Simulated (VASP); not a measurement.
Potential calculation, with input and output: AlGaSb2 (part 1 of 2)

AlGaSb2 (interface cell, 8 atoms in the cell), computed with Kohn-Sham DFT of a periodic cell, LDA, VASP PAW LDA potentials, recommended, no spin polarisation (VASP 6.6.1).

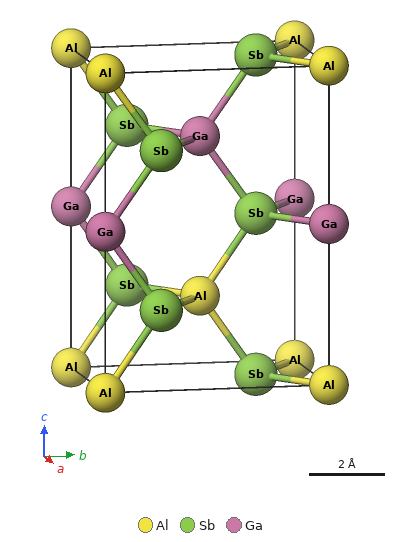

The structure as given in the input (ball-and-stick view of the cell of the calculation, seen slightly off an axis). Near neighbours in the crystal (not all of them lie inside the picture): Al has 4 Sb at 2.65 to 2.68 Å; Sb has 3 Al at 2.67 to 2.68 Å and 1 Ga at 2.65 to 2.68 Å; Sb has 1 Al at 2.65 to 2.68 Å and 3 Ga at 2.65 to 2.67 Å; Ga has 4 Sb at 2.65 to 2.68 Å.

INCAR
```
  ALGO = Fast
  EDIFF = 1E-6
  ENCUT = 220
  GGA = CA
  ISIF = 2
  ISMEAR = 0
  KPAR = 2
  LASPH = True
  LCHARG = True
  LREAL = False
  LVHAR = True
  LWAVE = False
  NELM = 100
  PREC = Accurate
  SIGMA = 0.05
```

KPOINTS
```
k-points
0
Gamma
  3 2 2
```

POSCAR
```
AlGaSb2
1.0
    4.3565735925      0.0000000000      0.0000000000
    0.0000000000      6.1611254600      0.0000000000
    0.0000000000      0.0000000000      8.7133204998
Al Sb Ga
2 4 2
Direct
    0.0000000000      0.0000000000      0.0000000000
    0.5000000000      0.5000000000      0.2521349991
    0.0000000000      0.2500000000      0.2521349991
    0.5000000000      0.7500000000      0.0000000000
    0.0000000000      0.2500000000      0.7521349991
    0.5000000000      0.7500000000      0.5042699982
    0.0000000000      0.0000000000      0.5042699982
    0.5000000000      0.5000000000      0.7521349991
```

Run as:
```bash
cat potpaw_LDA.64/Al/POTCAR potpaw_LDA.64/Sb/POTCAR potpaw_LDA.64/Ga_d/POTCAR > POTCAR
mpirun -np 2 vasp_std > vasp.out
```

OSZICAR
```
N       E                     dE             d eps       ncg     rms          rms(c)
DAV:   1     0.219232485384E+03    0.21923E+03   -0.13523E+04   504   0.892E+02
DAV:   2    -0.135527859006E+02   -0.23279E+03   -0.22822E+03   583   0.246E+02
DAV:   3    -0.351015476569E+02   -0.21549E+02   -0.21302E+02   609   0.739E+01
DAV:   4    -0.356474933674E+02   -0.54595E+00   -0.54501E+00   591   0.136E+01
DAV:   5    -0.356644314841E+02   -0.16938E-01   -0.16935E-01   668   0.209E+00    0.732E+00
RMM:   6    -0.351852660777E+02    0.47917E+00   -0.61138E-01   595   0.507E+00    0.425E+00
RMM:   7    -0.350340309946E+02    0.15124E+00   -0.70078E-01   600   0.391E+00    0.543E-01
RMM:   8    -0.350292378123E+02    0.47932E-02   -0.83123E-02   674   0.183E+00    0.335E-01
RMM:   9    -0.350288016022E+02    0.43621E-03   -0.14778E-02   606   0.554E-01    0.103E-01
RMM:  10    -0.350286527070E+02    0.14890E-03   -0.23096E-03   674   0.281E-01    0.119E-01
RMM:  11    -0.350286910762E+02   -0.38369E-04   -0.49175E-04   728   0.126E-01    0.226E-02
RMM:  12    -0.350286762241E+02    0.14852E-04   -0.14416E-04   669   0.707E-02    0.133E-02
RMM:  13    -0.350286790147E+02   -0.27905E-05   -0.28920E-05   668   0.268E-02    0.152E-02
RMM:  14    -0.350286796196E+02   -0.60492E-06   -0.62551E-06   491   0.145E-02
   1 F= -.35028680E+02 E0= -.35028680E+02  d E =-.207264E-10
```

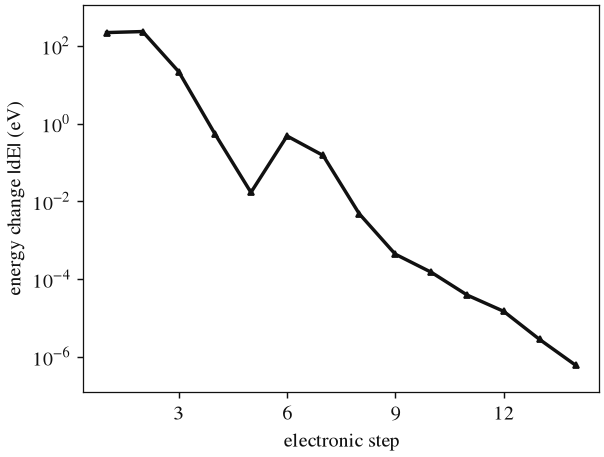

Convergence of the self-consistent field: energy change |dE| against the electronic step. It takes 14 electronic steps. The density is held fixed in the first few steps, and dE rises again when its update begins.

Parts of OUTCAR
```
EDIFF = 1E-6
   ENCUT = 220
   GGA = CA
   ISIF = 2
   ISMEAR = 0
   LASPH = True
   LREAL = False
   NELM = 100
   PREC = Accurate

 ion  position               nearest neighbor table
   1  0.000  0.000  0.000-   5 2.65   4 2.67   4 2.67   3 2.68
   2  0.500  0.500  0.252-   3 2.67   3 2.67   6 2.68   4 2.68
   3  0.000  0.250  0.252-   2 2.67   2 2.67   7 2.68   1 2.68
   4  0.500  0.750  0.000-   8 2.65   1 2.67   1 2.67   2 2.68
   5  0.000  0.250  0.752-   1 2.65   7 2.65   8 2.67   8 2.67
   6  0.500  0.750  0.504-   8 2.65   7 2.67   7 2.67   2 2.68
   7  0.000  0.000  0.504-   5 2.65   6 2.67   6 2.67   3 2.68
   8  0.500  0.500  0.752-   4 2.65   6 2.65   5 2.67   5 2.67

  LATTYP: Found a simple orthorhombic cell.
 ALAT       =     4.3565735925
 B/A-ratio  =     1.4142135624
 C/A-ratio  =     2.0000397824

  Lattice vectors:

 A1 = (   4.3565735925,   0.0000000000,   0.0000000000)
 A2 = (   0.0000000000,   6.1611254600,   0.0000000000)
 A3 = (   0.0000000000,   0.0000000000,   8.7133204998)

Analysis of symmetry for initial positions (statically):
=====================================================================
 Subroutine PRICEL returns:
 Original cell was already a primitive cell.

 Routine SETGRP: Setting up the symmetry group for a
 simple orthorhombic supercell.

 Subroutine GETGRP returns: Found  2 space group operations
 (whereof  2 operations were pure point group operations)
 out of a pool of  8 trial point group operations.

The static configuration has the point symmetry C_1h.

Analysis of symmetry for dynamics (positions and initial velocities):
=====================================================================
 Subroutine PRICEL returns:
 Original cell was already a primitive cell.

 Routine SETGRP: Setting up the symmetry group for a
 simple orthorhombic supercell.

 Subroutine GETGRP returns: Found  2 space group operations
 (whereof  2 operations were pure point group operations)
 out of a pool of  8 trial point group operations.

The dynamic configuration has the point symmetry C_1h.

 Subroutine INISYM returns: Found  2 space group operations
 (whereof  2 operations are pure point group operations),
 and found     1 'primitive' translations

----------------------------------------------------------------------------------------

                                     Primitive cell

  volume of cell :     233.8777

  direct lattice vectors                    reciprocal lattice vectors
     4.356573593  0.000000000  0.000000000     0.229538186  0.000000000  0.000000000
     0.000000000  6.161125460  0.000000000     0.000000000  0.162308008  0.000000000
     0.000000000  0.000000000  8.713320500     0.000000000  0.000000000  0.114766810

  length of vectors
     4.356573593  6.161125460  8.713320500     0.229538186  0.162308008  0.114766810

  position of ions in fractional coordinates (direct lattice)
     0.000000000  0.000000000  0.000000000
     0.500000000  0.500000000  0.252134999
     0.000000000  0.250000000  0.252134999
     0.500000000  0.750000000  0.000000000
     0.000000000  0.250000000  0.752134999
     0.500000000  0.750000000  0.504269998
     0.000000000  0.000000000  0.504269998
     0.500000000  0.500000000  0.752134999

  ion indices of the primitive-cell ions
   primitive index   ion index
                 1           1
                 2           2
                 3           3
                 4           4
                 5           5
                 6           6
                 7           7
                 8           8

----------------------------------------------------------------------------------------

 KPOINTS: k-points

Automatic generation of k-mesh.
 Grid dimensions read from file:
 generate k-points for:    3    2    2

 Generating k-lattice:

  Cartesian coordinates                     Fractional coordinates (reciprocal lattice)
     0.076512729  0.000000000  0.000000000     0.333333333  0.000000000  0.000000000
     0.000000000  0.081154004  0.000000000     0.000000000  0.500000000  0.000000000
     0.000000000  0.000000000  0.057383405     0.000000000  0.000000000  0.500000000

  Length of vectors
     0.076512729  0.081154004  0.057383405

  Shift w.r.t. Gamma in fractional coordinates (k-lattice)
     0.000000000  0.000000000  0.000000000

 Subroutine IBZKPT returns following result:
 ===========================================

 Found      8 irreducible k-points:

 Following reciprocal coordinates:
            Coordinates               Weight
  0.000000  0.000000  0.000000      1.000000
  0.333333  0.000000  0.000000      2.000000
  0.000000  0.500000  0.000000      1.000000
  0.333333  0.500000  0.000000      2.000000
  0.000000  0.000000  0.500000      1.000000
  0.333333  0.000000  0.500000      2.000000
  0.000000  0.500000  0.500000      1.000000
  0.333333  0.500000  0.500000      2.000000
   k-points           NKPTS =      8   k-points in BZ     NKDIM =      8   number of bands    NBANDS=     31
   number of dos      NEDOS =    301   number of ions     NIONS =      8
   total plane-waves  NPLWV =  30240
   dimension x,y,z NGX =    24 NGY =   30 NGZ =   42
   dimension x,y,z NGXF=    48 NGYF=   60 NGZF=   84
   ions per type =               2   4   2
   NGX,Y,Z   is equivalent  to a cutoff of   9.16,  8.09,  8.01 a.u.
   NGXF,Y,Z  is equivalent  to a cutoff of  18.32, 16.19, 16.03 a.u.
 SYSTEM =  unknown system
   PREC   = accura    normal or accurate (medium, high low for compatibility)
   ISTART =      0    job   : 0-new  1-cont  2-samecut
   ICHARG =      2    charge: 1-file 2-atom 10-const
   ISPIN  =      1    spin polarized calculation?
   LNONCOLLINEAR =      F non collinear calculations
   LSORBIT =      F    spin-orbit coupling
   LASPH  =      T    aspherical Exc in radial PAW
   ENCUT  =  220.0 eV  16.17 Ry    4.02 a.u.   5.27  7.45 10.54*2*pi/ulx,y,z
   NELM   =    100;   NELMIN=  2; NELMDL= -5     # of ELM steps
   EDIFF  = 0.1E-05   stopping-criterion for ELM
   LREAL  =      F    real-space projection
   EDIFFG = 0.1E-04   stopping-criterion for IOM
   NSW    =      0    number of steps for IOM
   IBRION =     -1    ionic relax: 0-MD 1-quasi-New 2-CG
   NFREE  =      0    steps in history (QN), initial steepest desc. (CG)
   ISIF   =      2    stress and relaxation
   ISYM   =      2    0-nonsym 1-usesym 2-fastsym
   POTIM  = 0.5000    time-step for ionic-motion
   TEBEG  =    0.0;   TEEND  =   0.0 temperature during run
   PSTRESS=    0.0 pullay stress
   NELECT =      52.0000    total number of electrons
   NUPDOWN=      -1.0000    fix difference up-down
   EMIN   =  10.00;   EMAX   =-10.00  energy-range for DOS
   EFERMI =   0.00;   METHOD = LEGACY
   ISMEAR =     0;   SIGMA  =   0.05  broadening in eV -4-tet -1-fermi 0-gaus
   EFERMI_NEDOS =   21; number of points for ismear=-14 and -15
   IALGO  =     68    algorithm
   IMIX   =      4    mixing-type and parameters
     AMIX     =   0.40;   BMIX     =  1.00
     AMIX_MAG =   1.60;   BMIX_MAG =  1.00
  volume/ion in A,a.u.               =      29.23       197.29
  Fermi-wavevector in a.u.,A,eV,Ry     =   0.991775  1.874182 13.382922  0.983617
  Thomas-Fermi vector in A             =   2.123540
   LORBIT       =      0    0 simple, 1 ext, 2 COOP (PROOUT), +10 PAW based schemes
   GGA     = CA    functional components
   LHFCALC =     F    Hartree Fock is set to
   AEXX    =    0.0000 exact exchange contribution
   IVDW    =     0    specifies the selected vdW correction
   LEPSILON=     F    determine dielectric tensor
   LRPA    =     F    only Hartree local field effects (RPA)
 non-spin polarized calculation
 RMM-DIIS sequential band-by-band and
 Gauss-broadening in eV      SIGMA  =   0.05
  energy-cutoff  :      220.00
  volume of cell :      233.88
 maximum number of plane-waves:      1758
 NGX is ok and might be reduce to    24
   NGX = 11   NGY = 15   NGZ = 21

 number of electron      52.0000105 magnetization

 Free energy of the ion-electron system (eV)
  ---------------------------------------------------
  ext. energy  EPLUGINS =         0.00000000
  ---------------------------------------------------
  free energy    TOTEN  =       -35.02867962 eV

  energy without entropy =      -35.02867962  energy(sigma->0) =      -35.02867962

 E-fermi :   4.7468     XC(G=0):  -9.0654     alpha+bet :-10.1038

 val. band max:        4.5306115791   @ k =   0.0000   0.0000   0.0000
 cond. band min:       5.0125908420   @ k =   0.0000   0.0000   0.0000
 fundamental gap:      0.4819792629
 Fermi energy:         4.7468309485

 k-point     1 :       0.0000    0.0000    0.0000
  band No.  band energies     occupation
      1     -10.7431      2.00000
      2     -10.7274      2.00000
      3     -10.7079      2.00000
      4     -10.7071      2.00000
      5     -10.6974      2.00000
      6     -10.6967      2.00000
      7     -10.6934      2.00000
      8     -10.6769      2.00000
      9     -10.6736      2.00000
     10     -10.6557      2.00000
     11      -6.5395      2.00000
     12      -5.1544      2.00000
     13      -5.1324      2.00000
     14      -4.3611      2.00000
     15      -1.7644      2.00000
     16      -0.5283      2.00000
     17      -0.3563      2.00000
     18       1.5288      2.00000
     19       1.5350      2.00000
     20       2.1779      2.00000
     21       2.1793      2.00000
     22       3.4365      2.00000
     23       3.4422      2.00000
     24       4.5057      2.00000
     25       4.5201      2.00000
     26       4.5306      2.00000
     27       5.0126      0.00000
     28       5.5712      0.00000
     29       5.6664      0.00000
     30       6.7223      0.00000
     31       6.7664      0.00000
```

The VASP run behind this (8 atoms in its input) took 5.5 s (wall time) on 2 MPI ranks of Intel Xeon 6975P-C (Granite Rapids). The host was shared with other jobs, which can slow a run.
